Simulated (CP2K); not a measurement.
**SiHSBr (SMILES S[Si]Br): PM3**

Aim: the vertical electron affinity of SiHSBr at PM3, from 2 runs. 

Program for the calculation: CP2K 2026.2.

1 further run of the same task is left out (set aside as unsound or not needed).

## (1) Starting point

SiHSBr: 4 atoms, total charge 0, spin state singlet. SMILES: `S[Si]Br`. The shape is that of a PBE0-D4/def2-TZVP optimisation.

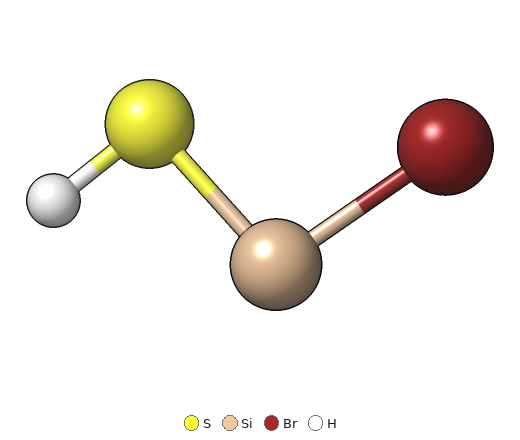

The structure, seen from a chosen angle (sulfur yellow, silicon light orange, bromine red, hydrogen white).

## (2) Energy and forces at PM3

molecule.xyz reads:

```xyz
4

S     -0.100100     0.958900    -0.584700
Si    -0.298800    -0.908900     0.423800
Br     1.856500    -1.105400     1.067300
H     -1.402100     0.995100    -0.926700
```

mol.inp reads:

```
&GLOBAL
   PROJECT mol
   RUN_TYPE ENERGY_FORCE
   PRINT_LEVEL MEDIUM
&END GLOBAL
&FORCE_EVAL
   METHOD QUICKSTEP
   &DFT
      &QS
         METHOD PM3
         EPS_DEFAULT 1.0E-10
         &SE
            &COULOMB
               CUTOFF [angstrom] 50
               RC_RANGE [angstrom] 0
            &END COULOMB
            &EXCHANGE
               CUTOFF [angstrom] 50
               RC_RANGE [angstrom] 0
            &END EXCHANGE
         &END SE
      &END QS
      &POISSON
         PERIODIC NONE
         POISSON_SOLVER ANALYTIC
      &END POISSON
      &SCF
         SCF_GUESS ATOMIC
         EPS_SCF 1.0E-06
         MAX_SCF 40
         &OT
            MINIMIZER DIIS
            PRECONDITIONER FULL_SINGLE_INVERSE
         &END OT
         &OUTER_SCF
            EPS_SCF 1.0E-06
            MAX_SCF 10
         &END OUTER_SCF
      &END SCF
      &PRINT
         &MOMENTS
            PERIODIC F
            REFERENCE COM
            MAX_MOMENT 1
         &END MOMENTS
         &MO_CUBES
            NLUMO 5
            NHOMO -1
            WRITE_CUBE F
         &END MO_CUBES
         &HIRSHFELD OFF
         &END HIRSHFELD
      &END PRINT
   &END DFT
   &SUBSYS
      &CELL
         ABC 11.3 10.1 10
         PERIODIC NONE
      &END CELL
      &TOPOLOGY
         COORD_FILE_NAME molecule.xyz
         COORD_FILE_FORMAT XYZ
         &CENTER_COORDINATES
         &END CENTER_COORDINATES
      &END TOPOLOGY
   &END SUBSYS
   &PRINT
      &FORCES ON
      &END FORCES
   &END PRINT
&END FORCE_EVAL
```

Launch:

```sh
OMP_NUM_THREADS=1 cp2k.psmp -i mol.inp > mol.out 2>&1
```

The program printed:

```text
CP2K| version string:                                       CP2K version 2026.2
[...]
 GLOBAL| Method name                                                        CP2K
[...]
 GLOBAL| Run type                                                   ENERGY_FORCE
[...]
                             - Atoms:                                          4
[...]
                             - Spherical basis functions:                     13
[...]
 Number of electrons:                                                         18
[...]
     1 OT DIIS     0.80E-01    0.0     0.31643882       -21.5976738638 -2.16E+01
[...]
     5 OT DIIS     0.80E-01    0.0     0.00000045       -23.0769429722 -4.62E-11
  *** SCF run converged in     5 steps ***
  Core-core repulsion energy [eV]:                            515.42480830405748
  Core Hamiltonian energy [eV]:                             -1034.76838270616076
  Two-electron integral energy [eV]:                         -217.22395809903790
  Electronic energy [eV]:                                   -1143.38036175567981
  Total energy [eV]:                                         -627.95555345162222
  Atomic reference energy [eV]:                               627.85369511503484
  Heat of formation [kcal/mol]:                                -2.34890922905381
[...]
 SE_DIPOLE| Moment [Debye]          3.85644260      -0.30186910       1.12323543
 SE_DIPOLE| Derivative [a.u.]       0.00000000       0.00000000       0.00000000
 *** WARNING in qs_scf_post_se.F:140 :: Printing of MO cube files not ***
 *** implemented for Semi-Empirical method.                           ***
 ENERGY| Total FORCE_EVAL ( QS ) energy [hartree]            -23.076942972176624
 FORCES| Atomic forces [hartree/bohr]
 FORCES|   Atom     x               y               z               |f|
 FORCES|      1 -1.14759975E-02 -4.94181086E-03 -3.56266729E-05   1.24948503E-02
 FORCES|      2  1.12224482E-02  4.27933200E-03  3.48273115E-04   1.20157114E-02
 FORCES|      3 -4.66686542E-03 -2.89579307E-03  4.87187266E-04   5.51385544E-03
 FORCES|      4  4.92041474E-03  3.55827193E-03 -7.99833708E-04   6.12466443E-03
 FORCES| Sum    -1.11022302E-16 -2.77555756E-17  6.24500451E-17
 FORCES| Total atomic force                                       1.30369980E-16
[...]
```

Run time: 0.44 s. Hardware: 1 thread of Arm Neoverse V2, shared host.

## (3) The doublet anion at the same level

molecule.xyz is that of step 2.

molecule.inp reads:

```
&GLOBAL
   PROJECT molecule
   RUN_TYPE ENERGY_FORCE
   PRINT_LEVEL MEDIUM
&END

&FORCE_EVAL
   METHOD QUICKSTEP
   &DFT
      CHARGE -1
      MULTIPLICITY 2
      UKS T
      &QS
         METHOD PM3
         EPS_DEFAULT 1.0E-10
         &SE
            &COULOMB
               CUTOFF [angstrom] 50
               RC_RANGE [angstrom] 0
            &END
            &EXCHANGE
               CUTOFF [angstrom] 50
               RC_RANGE [angstrom] 0
            &END
         &END
      &END
      ! cluster boundary conditions
      &POISSON
         PERIODIC NONE
         POISSON_SOLVER ANALYTIC
      &END
      &SCF
         SCF_GUESS ATOMIC
         EPS_SCF 1.0E-06
         MAX_SCF 150
         ADDED_MOS 8
         &DIAGONALIZATION
            ALGORITHM STANDARD
         &END
         &MIXING
            METHOD DIRECT_P_MIXING
            ALPHA 0.4
         &END
      &END
      ! extra output
      &PRINT
         &MOMENTS
            PERIODIC F
            REFERENCE COM
            MAX_MOMENT 1
         &END
         &MO ON
            ENERGIES T
            OCCUPATION_NUMBERS T
            NDIGITS 6
            &EACH
               QS_SCF 0
            &END
            ADD_LAST NUMERIC
         &END
         &HIRSHFELD OFF
         &END
      &END
   &END
   ! atoms, cell and kinds
   &SUBSYS
      ! vacuum box
      &CELL
         ABC [angstrom] 11.3 10.1 10
         PERIODIC NONE
      &END
      &TOPOLOGY
         COORD_FILE_NAME molecule.xyz
         COORD_FILE_FORMAT XYZ
         &CENTER_COORDINATES
         &END
      &END
   &END
   ! extra output
   &PRINT
      &FORCES ON
      &END
   &END
&END
```

Launch:

```sh
OMP_NUM_THREADS=1 cp2k.psmp molecule.inp > molecule.out
```

The program printed:

```text
CP2K| version string:                                       CP2K version 2026.2
[...]
 GLOBAL| Method name                                                        CP2K
[...]
 GLOBAL| Run type                                                   ENERGY_FORCE
[...]
 *** WARNING in qs_environment.F:2191 :: More ADDED_MOs requested for beta ***
 *** spin than available.                                                  ***
 *** WARNING in qs_environment.F:2210 :: More added MOs requested than     ***
 *** available. The full set of unoccupied MOs will be used. Use           ***
 *** 'ADDED_MOS -1' to always use all available MOs and to get rid of this ***
[...]
                             - Atoms:                                          4
[...]
                             - Spherical basis functions:                     13
[...]
 Number of electrons:                                                         10
[...]
     1 P_Mix/Diag. 0.40E+00    0.0     0.43516865       -21.5693363890 -2.16E+01
[...]
    24 DIIS/Diag.  0.14E-06    0.0     0.00000078       -23.1672185137 -4.35E-12
  *** SCF run converged in    24 steps ***
  Core-core repulsion energy [eV]:                            515.42480830405748
  Core Hamiltonian energy [eV]:                             -1061.32039805138334
  Two-electron integral energy [eV]:                         -169.03297223561350
  Electronic energy [eV]:                                   -1145.83688416919017
  Total energy [eV]:                                         -630.41207586513269
  Atomic reference energy [eV]:                               627.85369511503484
  Heat of formation [kcal/mol]:                               -58.99766633421368
[...]
 SE_DIPOLE| Moment [Debye]         -1.79358347      -0.64630670      -0.07698883
 SE_DIPOLE| Derivative [a.u.]       0.00000000       0.00000000       0.00000000
 ENERGY| Total FORCE_EVAL ( QS ) energy [hartree]            -23.167218513704711
 FORCES| Atomic forces [hartree/bohr]
 FORCES|   Atom     x               y               z               |f|
 FORCES|      1 -7.62890718E-03  1.67794189E-02 -1.13845519E-02   2.16646520E-02
 FORCES|      2 -4.79523493E-04 -1.49106738E-02  8.32412297E-03   1.70835933E-02
 FORCES|      3  3.65071227E-03 -3.64422535E-03  2.96494232E-03   5.94970264E-03
 FORCES|      4  4.45771840E-03  1.77548025E-03  9.54866368E-05   4.79923965E-03
 FORCES| Sum    -2.77555756E-16  8.32667268E-17  1.11022302E-16
 FORCES| Total atomic force                                       3.10316769E-16
[...]
```

It took 0.24 s on 1 thread of Arm Neoverse V2, shared host.

## (4) Outcome

Level: PM3.

```
                                                 quantity           value
                             singlet SiHSBr: total energy    -23.07694 Eh
                            singlet SiHSBr: dipole moment          4.03 D
singlet SiHSBr: heat of formation at this unrelaxed shape   -2.3 kcal/mol
                 singlet SiHSBr: largest force on an atom      0.643 eV/Å
                              doublet anion: total energy    -23.16722 Eh
        doublet anion: HOMO energy (highest over α and β)        -2.54 eV
         doublet anion: LUMO energy (lowest over α and β)         2.89 eV
 doublet anion: heat of formation at this unrelaxed shape  -59.0 kcal/mol
                  doublet anion: largest force on an atom      1.114 eV/Å
        vertical electron affinity (to the doublet anion)        2.457 eV
```

In words: At fixed nuclei the extra electron is bound by 2.46 eV (57 kcal/mol). The largest force (singlet SiHSBr) is 0.64 eV/Å: the shape isn't a stationary point for this species at this level. A minimal valence basis can't be trusted even for the sign of an electron affinity.
